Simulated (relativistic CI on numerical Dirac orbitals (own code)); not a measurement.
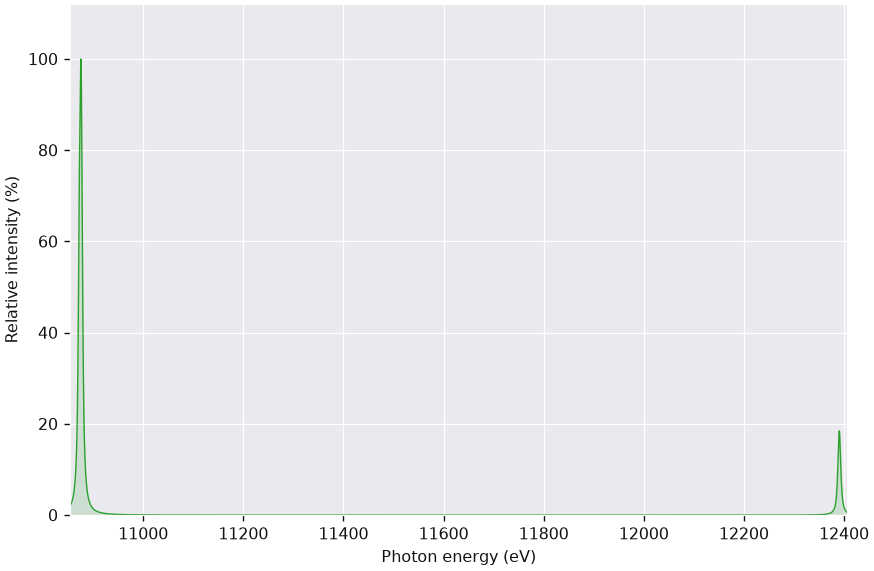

L₂,₃ X-ray absorption of Os⁴⁺ (osmium, Z = 76), [Xe] 4f¹⁴ 5d⁴, in a field of D3d symmetry with 10Dq = 36,500, Dσ = −860, Dτ = 270 cm⁻¹. Multiplet model: relativistic Dirac–Coulomb–Breit theory, one configuration a step, Slater integrals scaled by 0.9, 10 K, Voigt broadening (Lorentzian 5 eV, Gaussian 1 eV full widths), computed with a radial Dirac CI code.

Give the peaks, the centroid and the ground-state spin.

Answer. The main maxima lie at 10875.6 eV (100) and 12390.6 eV (18), heights in % of the largest; the centroid is at 11089.2 eV. The lower edge holds 0.86 of the intensity (branching ratio, edges parted at 11637 eV), and the core spin-orbit splitting of the orbitals is 1550 eV. The ground state has S = 1.03.

Caveat: free-ion energies, so absolute edge positions are off by a few eV from solids.
